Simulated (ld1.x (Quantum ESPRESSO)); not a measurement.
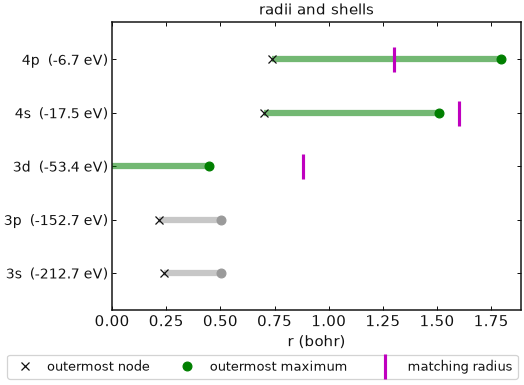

Outer shells of the all-electron reference atom: each bar runs from the outermost node (or the nucleus) to the outermost maximum of u(r); the tick is the radius chosen for the pseudo-wave. Shells without a tick have no pseudo-wave of their own. Levels, nodes and maxima are from ld1.x, scalar-relativistic.

- Radii against the shells: 3d: 0.88 bohr, outside the maximum; 4s: 1.60 bohr, outside the maximum; 4p: 1.30 bohr, between node and maximum.

**Se: pseudopotential generation (part 1 of 2)**

- system: selenium (Se, Z = 34), core [Ar], reference valence 3d10 4s2 4p4, valence charge 16.
- method: PAW potential, LDA (PZ), scalar-relativistic, made with ld1.x (Quantum ESPRESSO) 7.5

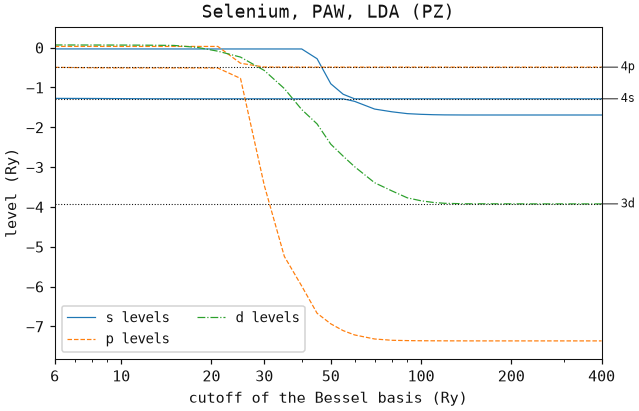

The pseudo-atom Hamiltonian at the reference potential is diagonalised in spherical Bessel functions (20 bohr box) up to the cutoff. Curves: the lowest levels of each channel that holds a bound state. Dotted lines: the all-electron valence levels.

- Ghost states: below the valence levels: p at -100.2 eV, s at -23.0 eV. A ghost is a state of the pseudo-atom that lies below a valence level of its channel, or is bound in a channel without one, and matches no all-electron valence level; bound levels above the valence ones can be real empty states. In Ry: p -7.36, s -1.69.
- Onset of the ghost: the lowest p curve lies clearly below the lowest valence level of its channel from about 25 Ry on and ends at -7.36 Ry.
- All-electron valence levels: 4s: -1.29 Ry; 4p: -0.49 Ry; 3d: -3.9 Ry.

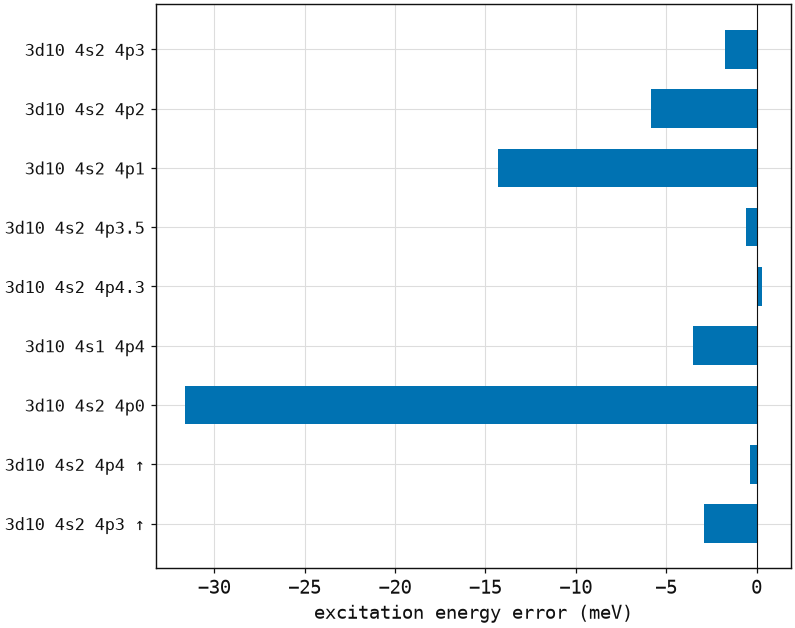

Errors, all-electron minus pseudo, of the energies of valence configurations relative to the unpolarised reference 3d10 4s2 4p4. An arrow marks spin-polarised runs filled by Hund’s rule.

- Worst configuration: 3d10 4s2 4p0 (charge +4): the error is -32 meV on an all-electron energy of +105.30 eV relative to the reference, or 0.03 %.
- Configurations within 10 meV and within 50 meV: 7 and 9 of 9. The potential isn't sound: its ghost test gives ghost states below the valence levels: p at -100.2 eV, s at -23.0 eV.

Input and output of the run follow.

## Input
```
 &input
   title='Se', zed=34., rel=1, dft='PZ', iswitch=3,
   config='[Ar] 3d10 4s2 4p4',
   nld=3, rlderiv=1.75, eminld=-6.0, emaxld=5.0, deld=0.02
 /
 &inputp
   pseudotype=3, lpaw=.true., tm=.true., lloc=-1, rcloc=1.06,
   nlcc=.true.,
   which_augfun='PSQ', rmatch_augfun_nc=.true.,
   file_pseudopw='Se.UPF', file_wfcaegen='ae.wfc', file_wfcncgen='nc.wfc', file_beta='beta', file_chi='chi', file_wfcusgen='us.wfc'
 /
6
4S  1  0   2.00   0.00  1.22  1.60  0.0
4S  1  0   0.00   2.25  1.22  1.60  0.0
4P  2  1   4.00   0.00  1.12  1.30  0.0
4P  2  1   0.00   0.90  1.12  1.30  0.0
3D  3  2  10.00   0.00  0.78  0.88  0.0
3D  3  2   0.00   0.30  0.78  0.88  0.0
 &test
   configts(1)='3d10 4s2 4p4'
 /
```

## Input of the test run
```
 &input
   title='Se', zed=34., rel=1, dft='PZ', iswitch=2,
   config='[Ar] 3d10 4s2 4p4'
 /
 &test
   file_pseudo='Se.UPF', nconf=10,
   configts(1)='3d10 4s2 4p4',
   configts(2)='3d10 4s2 4p3',
   configts(3)='3d10 4s2 4p2',
   configts(4)='3d10 4s2 4p1',
   configts(5)='3d10 4s2 4p3.5',
   configts(6)='3d10 4s2 4p4.3',
   configts(7)='3d10 4s1 4p4',
   configts(8)='3d10 4s2 4p0',
   configts(9)='3d10 4s2 4p4', lsdts(9)=1,
   configts(10)='3d10 4s2 4p3', lsdts(10)=1
 /
```

Run as:
```bash
ld1.x < Se.in > Se.out
```

## The program's output
```
     Program LD1 v.7.5
     --------------------------- All-electron run ----------------------------

     Se
     scalar relativistic calculation

     atomic number is 34.00
     dft =PZ   lsd =0 sic =0 latt =0  beta=0.20 tr2=1.0E-14
     Exchange-correlation= PZ
                           (   1   1   0   0   0   0   0)
     mesh =1211 r(mesh) =  99.34906 a.u. xmin = -7.00 dx = 0.01250
     1 Ry =  13.60569312 eV, c = 137.03599908

     n l     nl                  e(Ry)          e(Ha)          e(eV)
     1 0     1S 1( 2.00)      -917.5336      -458.7668    -12483.6809
     2 0     2S 1( 2.00)      -117.9444       -58.9722     -1604.7146
     2 1     2P 1( 6.00)      -103.8482       -51.9241     -1412.9274
     3 0     3S 1( 2.00)       -15.6306        -7.8153      -212.6652
     3 1     3P 1( 6.00)       -11.2234        -5.6117      -152.7024
     3 2     3D 1(10.00)        -3.9239        -1.9619       -53.3868
     4 0     4S 1( 2.00)        -1.2852        -0.6426       -17.4855
     4 1     4P 1( 4.00)        -0.4896        -0.2448        -6.6608

     final scf error:  6.2E-15 reached in  25 iterations

     Etot =   -4853.574020 Ry,   -2426.787010 Ha,  -66036.238660 eV

     Ekin =    4950.988152 Ry,    2475.494076 Ha,   67361.625452 eV
     Encl =  -11707.512851 Ry,   -5853.756426 Ha, -159288.827085 eV
     Eh   =    2072.104553 Ry,    1036.052276 Ha,   28192.418660 eV
     Exc  =    -169.153873 Ry,     -84.576937 Ha,   -2301.455687 eV

     normalization and overlap integrals

     s(1S/1S) =  1.000000  <r> =   0.0441  <r2> =    0.0026  r(max) =   0.0287
     s(2S/2S) =  1.000000  <r> =   0.1962  <r2> =    0.0454  r(max) =   0.1651
     s(2P/2P) =  1.000000  <r> =   0.1713  <r2> =    0.0359  r(max) =   0.1318
     s(3S/3S) =  1.000000  <r> =   0.5752  <r2> =    0.3812  r(max) =   0.5021
     s(3P/3P) =  1.000000  <r> =   0.5904  <r2> =    0.4093  r(max) =   0.5021
     s(3D/3D) =  1.000000  <r> =   0.6311  <r2> =    0.4989  r(max) =   0.4487
     s(4S/4S) =  1.000000  <r> =   1.7891  <r2> =    3.6858  r(max) =   1.5085
     s(4P/4P) =  1.000000  <r> =   2.2974  <r2> =    6.2508  r(max) =   1.7970

     ------------------------ End of All-electron run ------------------------

     --------------------- Generating PAW atomic setup --------------------

      Generating local potential from pseudized AE potential:
      Matching radius rcloc =   1.0600

      Local pseudo, rcloc= 1.050 Estimated cut-off energy=    22.26 Ry

      Computing core charge for nlcc:

       r > 0.26 : true rho core
       r < 0.26 : rho core = a sin(br)/r    a= 113.76  b=   9.43

      Integrated core pseudo-charge :  11.94
      Wfc-us  4S rcutus= 1.606  Estimated cut-off energy=    17.65 Ry
      Wfc-us  4S rcutus= 1.606  Estimated cut-off energy=    25.26 Ry
      Wfc-us  4P rcutus= 1.315  Estimated cut-off energy=    40.36 Ry
      Wfc-us  4P rcutus= 1.315  Estimated cut-off energy=    41.91 Ry
      Wfc-us  3D rcutus= 0.881  Estimated cut-off energy=   150.41 Ry
      Wfc-us  3D rcutus= 0.881  Estimated cut-off energy=   216.41 Ry

     Required augmentation: PSQ   radius:    1.600000

     Q pseudized with Bessel functions
     Expected ecutrho=     775.3444 due to l1=  2   l2=  2

     Estimated PAW energy = -395.286905 Ryd

     The PAW screened D coefficients
     3.33148     3.35442     0.00000     0.00000     0.00000     0.00000
     3.35442     3.42680     0.00000     0.00000     0.00000     0.00000
     0.00000     0.00000     0.37497     0.60996     0.00000     0.00000
     0.00000     0.00000     0.60996     0.98333     0.00000     0.00000
     0.00000     0.00000     0.00000     0.00000    -7.42276    -4.36592
     0.00000     0.00000     0.00000     0.00000    -4.36592    -2.75554

     The PAW descreened D coefficients (US)
     2.04218     1.77882     0.00000     0.00000     0.00000     0.00000
     1.77882     1.53322     0.00000     0.00000     0.00000     0.00000
     0.00000     0.00000     1.31483     1.90506     0.00000     0.00000
     0.00000     0.00000     1.90506     2.75685     0.00000     0.00000
     0.00000     0.00000     0.00000     0.00000     6.63173     3.47769
     0.00000     0.00000     0.00000     0.00000     3.47769     1.75554

     ------------------- End of pseudopotential generation -------------------

     --------------------------- All-electron run ----------------------------

     Se
     scalar relativistic calculation

     atomic number is 34.00
     dft = SLA  PZ   NOGX NOGC   lsd =0 sic =0 latt =0  beta=0.20 tr2=1.0E-14
     Exchange-correlation=  SLA  PZ   NOGX NOGC
                           (   1   1   0   0   0   0   0)
     mesh =1211 r(mesh) =  99.34906 a.u. xmin = -7.00 dx = 0.01250
     1 Ry =  13.60569312 eV, c = 137.03599908

     n l     nl                  e(Ry)          e(Ha)          e(eV)
     1 0     1S 1( 2.00)      -917.5336      -458.7668    -12483.6809
     2 0     2S 1( 2.00)      -117.9444       -58.9722     -1604.7146
     2 1     2P 1( 6.00)      -103.8482       -51.9241     -1412.9274
     3 0     3S 1( 2.00)       -15.6306        -7.8153      -212.6652
     3 1     3P 1( 6.00)       -11.2234        -5.6117      -152.7024
     3 2     3D 1(10.00)        -3.9239        -1.9619       -53.3868
     4 0     4S 1( 2.00)        -1.2852        -0.6426       -17.4855
     4 1     4P 1( 4.00)        -0.4896        -0.2448        -6.6608

     final scf error:  6.2E-15 reached in  25 iterations

     Etot =   -4853.574020 Ry,   -2426.787010 Ha,  -66036.238660 eV

     Ekin =    4950.988152 Ry,    2475.494076 Ha,   67361.625452 eV
     Encl =  -11707.512851 Ry,   -5853.756426 Ha, -159288.827085 eV
     Eh   =    2072.104553 Ry,    1036.052276 Ha,   28192.418660 eV
     Exc  =    -169.153873 Ry,     -84.576937 Ha,   -2301.455687 eV

     normalization and overlap integrals

     s(1S/1S) =  1.000000  <r> =   0.0441  <r2> =    0.0026  r(max) =   0.0287
     s(2S/2S) =  1.000000  <r> =   0.1962  <r2> =    0.0454  r(max) =   0.1651
     s(2P/2P) =  1.000000  <r> =   0.1713  <r2> =    0.0359  r(max) =   0.1318
     s(3S/3S) =  1.000000  <r> =   0.5752  <r2> =    0.3812  r(max) =   0.5021
     s(3P/3P) =  1.000000  <r> =   0.5904  <r2> =    0.4093  r(max) =   0.5021
     s(3D/3D) =  1.000000  <r> =   0.6311  <r2> =    0.4989  r(max) =   0.4487
     s(4S/4S) =  1.000000  <r> =   1.7891  <r2> =    3.6858  r(max) =   1.5085
     s(4P/4P) =  1.000000  <r> =   2.2974  <r2> =    6.2508  r(max) =   1.7970

     ------------------------ End of All-electron run ------------------------

     Computing logarithmic derivative in   1.74178
     Computing logarithmic derivative in   1.74178
     Computing the partial wave expansion
     R is outside the sphere for l=    0 j= 0.00
     R is outside the sphere for l=    0 j= 0.00
     R is outside the sphere for l=    1 j= 0.00
     R is outside the sphere for l=    1 j= 0.00
     R is outside the sphere for l=    2 j= 0.00
     R is outside the sphere for l=    2 j= 0.00

     ---------------------- Testing the pseudopotential ----------------------

     Se
     scalar relativistic calculation

     atomic number is 34.00   valence charge is 16.00
     dft = SLA  PZ   NOGX NOGC   lsd =0 sic =0 latt =0  beta=0.20 tr2=1.0E-14
     mesh =1211 r(mesh) =  99.34906 xmin = -7.00 dx = 0.01250

     n l     nl             e AE (Ry)        e PS (Ry)    De AE-PS (Ry)
     3 2     3D   1(10.00)       -3.92386       -3.92393        0.00008
     1 0     4S   1( 2.00)       -1.28516       -1.28518        0.00001
     2 1     4P   1( 4.00)       -0.48956       -0.48956        0.00000

     eps = 3.4E-15  iter =  8

     Etot =   -4853.574020 Ry,   -2426.787010 Ha,  -66036.238660 eV
     Etotps =  -395.287083 Ry,    -197.643542 Ha,   -5378.154749 eV

     Ekin =     417.479644 Ry,     208.739822 Ha,    5680.099924 eV
     Encl =    -872.848694 Ry,    -436.424347 Ha,  -11875.711477 eV
     Ehrt =     229.235707 Ry,     114.617853 Ha,    3118.910678 eV
     Ecxc =    -169.153740 Ry,     -84.576870 Ha,   -2301.453875 eV
     (Ecc =     -39.626458 Ry,     -19.813229 Ha,    -539.145424 eV)

     ---------------------- End of pseudopotential test ----------------------
```

## Output of the test run (extracts)
```
     ---------------------- Testing the pseudopotential ----------------------

     Se
     scalar relativistic calculation

     atomic number is 34.00   valence charge is 16.00
     dft =SLA  PZ   NOGX NOGC   lsd =0 sic =0 latt =0  beta=0.20 tr2=1.0E-14
     mesh =1211 r(mesh) =  99.34906 xmin = -7.00 dx = 0.01250

     n l     nl             e AE (Ry)        e PS (Ry)    De AE-PS (Ry)
     3 2     3D   1(10.00)       -3.92386       -3.92393        0.00008
     1 0     4S   1( 2.00)       -1.28516       -1.28518        0.00001
     2 1     4P   1( 4.00)       -0.48956       -0.48956        0.00000

     eps = 3.4E-15  iter =  8

     Etot =   -4853.574020 Ry,   -2426.787010 Ha,  -66036.238661 eV
     Etotps =  -395.287083 Ry,    -197.643542 Ha,   -5378.154749 eV

     Ekin =     417.479644 Ry,     208.739822 Ha,    5680.099924 eV
     Encl =    -872.848694 Ry,    -436.424347 Ha,  -11875.711477 eV
     Ehrt =     229.235707 Ry,     114.617853 Ha,    3118.910678 eV
     Ecxc =    -169.153740 Ry,     -84.576870 Ha,   -2301.453875 eV
     (Ecc =     -39.626458 Ry,     -19.813229 Ha,    -539.145424 eV)

     ---------------------- End of pseudopotential test ----------------------

     ---------------------- Testing the pseudopotential ----------------------

     Se
     scalar relativistic calculation

     atomic number is 34.00   valence charge is 16.00
     dft =SLA  PZ   NOGX NOGC   lsd =0 sic =0 latt =0  beta=0.20 tr2=1.0E-14
     mesh =1211 r(mesh) =  99.34906 xmin = -7.00 dx = 0.01250

     n l     nl             e AE (Ry)        e PS (Ry)    De AE-PS (Ry)
     3 2     3D   1(10.00)       -4.69541       -4.69644        0.00103
     1 0     4S   1( 2.00)       -1.99043       -1.99047        0.00004
     2 1     4P   1( 3.00)       -1.14576       -1.14577        0.00002

     eps = 5.8E-16  iter = 11

     Etot =   -4852.764894 Ry,   -2426.382447 Ha,  -66025.229941 eV
     Etotps =  -394.477829 Ry,    -197.238914 Ha,   -5367.144279 eV
     dEtot_ae =       0.809126 Ry
     dEtot_ps =       0.809255 Ry,   Delta E=      -0.000129 Ry

     Ekin =     416.607171 Ry,     208.303586 Ha,    5668.229322 eV
     Encl =    -860.168129 Ry,    -430.084065 Ha,  -11703.183604 eV
     Ehrt =     217.633308 Ry,     108.816654 Ha,    2961.051997 eV
     Ecxc =    -168.550178 Ry,     -84.275089 Ha,   -2293.241994 eV
     (Ecc =     -39.626458 Ry,     -19.813229 Ha,    -539.145424 eV)

     ---------------------- End of pseudopotential test ----------------------

     ---------------------- Testing the pseudopotential ----------------------

     Se
     scalar relativistic calculation

     atomic number is 34.00   valence charge is 16.00
     dft =SLA  PZ   NOGX NOGC   lsd =0 sic =0 latt =0  beta=0.20 tr2=1.0E-14
     mesh =1211 r(mesh) =  99.34906 xmin = -7.00 dx = 0.01250

     n l     nl             e AE (Ry)        e PS (Ry)    De AE-PS (Ry)
     3 2     3D   1(10.00)       -5.59388       -5.59791        0.00402
     1 0     4S   1( 2.00)       -2.78636       -2.78651        0.00015
     2 1     4P   1( 2.00)       -1.88946       -1.88958        0.00012

     eps = 2.4E-15  iter = 15

     Etot =   -4851.253885 Ry,   -2425.626942 Ha,  -66004.671617 eV
     Etotps =  -392.966518 Ry,    -196.483259 Ha,   -5346.581849 eV
     dEtot_ae =       2.320135 Ry
     dEtot_ps =       2.320565 Ry,   Delta E=      -0.000430 Ry

     Ekin =     414.850329 Ry,     207.425164 Ha,    5644.326268 eV
     Encl =    -844.947085 Ry,    -422.473542 Ha,  -11496.090742 eV
     Ehrt =     204.969183 Ry,     102.484591 Ha,    2788.747798 eV
     Ecxc =    -167.838945 Ry,     -83.919472 Ha,   -2283.565174 eV
     (Ecc =     -39.626458 Ry,     -19.813229 Ha,    -539.145424 eV)

     ---------------------- End of pseudopotential test ----------------------

     ---------------------- Testing the pseudopotential ----------------------

     Se
     scalar relativistic calculation

     atomic number is 34.00   valence charge is 16.00
     dft =SLA  PZ   NOGX NOGC   lsd =0 sic =0 latt =0  beta=0.20 tr2=1.0E-14
     mesh =1211 r(mesh) =  99.34906 xmin = -7.00 dx = 0.01250

     n l     nl             e AE (Ry)        e PS (Ry)    De AE-PS (Ry)
     3 2     3D   1(10.00)       -6.59723       -6.60641        0.00918  !
     1 0     4S   1( 2.00)       -3.65173       -3.65221        0.00048
     2 1     4P   1( 1.00)       -2.70115       -2.70160        0.00045

     eps = 1.1E-15  iter = 12

     Etot =   -4848.963964 Ry,   -2424.481982 Ha,  -65973.515664 eV
     Etotps =  -390.675975 Ry,    -195.337987 Ha,   -5315.417421 eV
     dEtot_ae =       4.610055 Ry
     dEtot_ps =       4.611109 Ry,   Delta E=      -0.001053 Ry

     Ekin =     412.115402 Ry,     206.057701 Ha,    5607.115689 eV
     Encl =    -827.460351 Ry,    -413.730175 Ha,  -11258.171603 eV
     Ehrt =     191.721348 Ry,      95.860674 Ha,    2608.501821 eV
     Ecxc =    -167.052373 Ry,     -83.526187 Ha,   -2272.863328 eV
     (Ecc =     -39.626458 Ry,     -19.813229 Ha,    -539.145424 eV)

     ---------------------- End of pseudopotential test ----------------------

     ---------------------- Testing the pseudopotential ----------------------

     Se
     scalar relativistic calculation

     atomic number is 34.00   valence charge is 16.00
     dft =SLA  PZ   NOGX NOGC   lsd =0 sic =0 latt =0  beta=0.20 tr2=1.0E-14
     mesh =1211 r(mesh) =  99.34906 xmin = -7.00 dx = 0.01250

     n l     nl             e AE (Ry)        e PS (Ry)    De AE-PS (Ry)
     3 2     3D   1(10.00)       -4.29180       -4.29211        0.00031
     1 0     4S   1( 2.00)       -1.62460       -1.62463        0.00002
     2 1     4P   1( 3.50)       -0.80506       -0.80507        0.00000

     eps = 9.8E-15  iter =  9

     Etot =   -4853.251556 Ry,   -2426.625778 Ha,  -66031.851320 eV
     Etotps =  -394.964574 Ry,    -197.482287 Ha,   -5373.766793 eV
     dEtot_ae =       0.322464 Ry
     dEtot_ps =       0.322509 Ry,   Delta E=      -0.000045 Ry

     Ekin =     417.146545 Ry,     208.573273 Ha,    5675.567883 eV
     Encl =    -866.851100 Ry,    -433.425550 Ha,  -11794.110044 eV
     Ehrt =     223.607916 Ry,     111.803958 Ha,    3042.340686 eV
     Ecxc =    -168.867936 Ry,     -84.433968 Ha,   -2297.565318 eV
     (Ecc =     -39.626458 Ry,     -19.813229 Ha,    -539.145424 eV)

     ---------------------- End of pseudopotential test ----------------------

     ---------------------- Testing the pseudopotential ----------------------

     Se
     scalar relativistic calculation

     atomic number is 34.00   valence charge is 16.00
     dft =SLA  PZ   NOGX NOGC   lsd =0 sic =0 latt =0  beta=0.20 tr2=1.0E-14
     mesh =1211 r(mesh) =  99.34906 xmin = -7.00 dx = 0.01250

     n l     nl             e AE (Ry)        e PS (Ry)    De AE-PS (Ry)
     3 2     3D   1(10.00)       -3.72282       -3.72295        0.00013
     1 0     4S   1( 2.00)       -1.09666       -1.09667        0.00001
     2 1     4P   1( 4.30)       -0.31452       -0.31452        0.00000

     eps = 5.4E-15  iter = 10

     Etot =   -4853.694314 Ry,   -2426.847157 Ha,  -66037.875349 eV
     Etotps =  -395.407401 Ry,    -197.703700 Ha,   -5379.791753 eV
     dEtot_ae =      -0.120294 Ry
     dEtot_ps =      -0.120318 Ry,   Delta E=       0.000023 Ry

     Ekin =     417.589282 Ry,     208.794641 Ha,    5681.591623 eV
     Encl =    -876.084496 Ry,    -438.042248 Ha,  -11919.736799 eV
     Ehrt =     232.394728 Ry,     116.197364 Ha,    3161.891355 eV
     Ecxc =    -169.306915 Ry,     -84.653458 Ha,   -2303.537932 eV
     (Ecc =     -39.626458 Ry,     -19.813229 Ha,    -539.145424 eV)

     ---------------------- End of pseudopotential test ----------------------
```

(Continued in part 2.) Outcome of the run: generated, with a ghost state.

The run behind this took 1.6 s of wall time on one thread (processor not recorded).
